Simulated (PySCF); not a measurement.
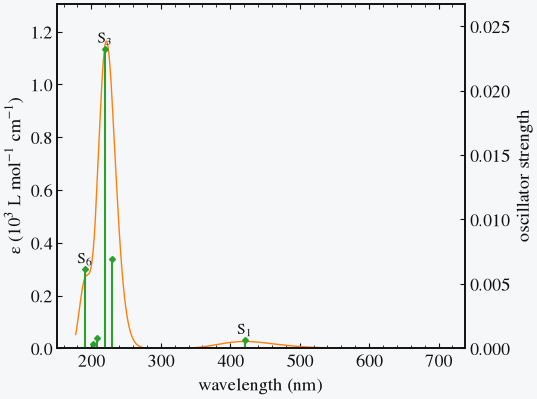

Vertical TDDFT excitations, PBE0/def2-SVPD, PySCF, at a GFN2-xTB geometry (no frequency check), gas phase. Only the first 6 singlet excitations are included; each is broadened by a Gaussian of 1/e half-width 0.40 eV. Sticks give oscillator strengths (right axis).

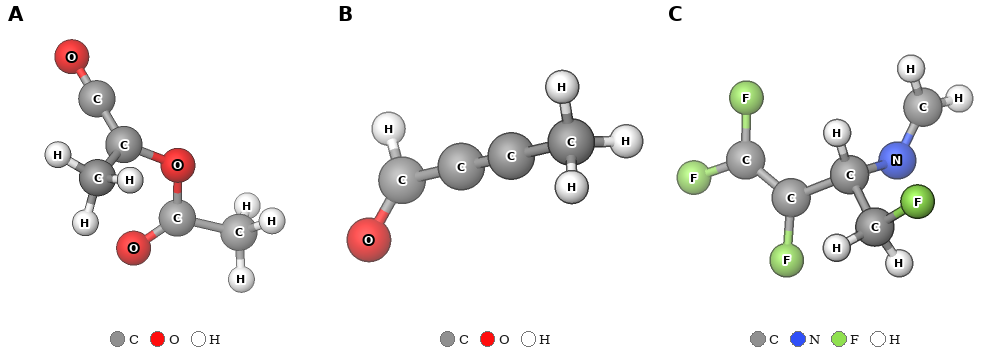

Question: Whose absorption spectrum is this? Choose among the lettered structures.

Answer: Structure A, C₅H₆O₃, SMILES CC(=O)OC(C)=C=O. Its lowest singlet lies at 2.94 eV (f = 0.001) and the brightest of those computed is S3 at 5.63 eV (220 nm), f = 0.023, mainly HOMO−1 → LUMO (74 %).

Note: the tight-binding geometry is rougher than a DFT one and adds to the error; one conformer of a flexible molecule; core orbitals are frozen in the response.

Timing: 3 timed runs behind this (TDDFT PBE0/def2-SVPD; inputs of 9 to 15 atoms) took 7.3 to 65 s of wall time each, on one thread of Arm Neoverse V1 or Arm Neoverse V2. The hosts were shared with other jobs.
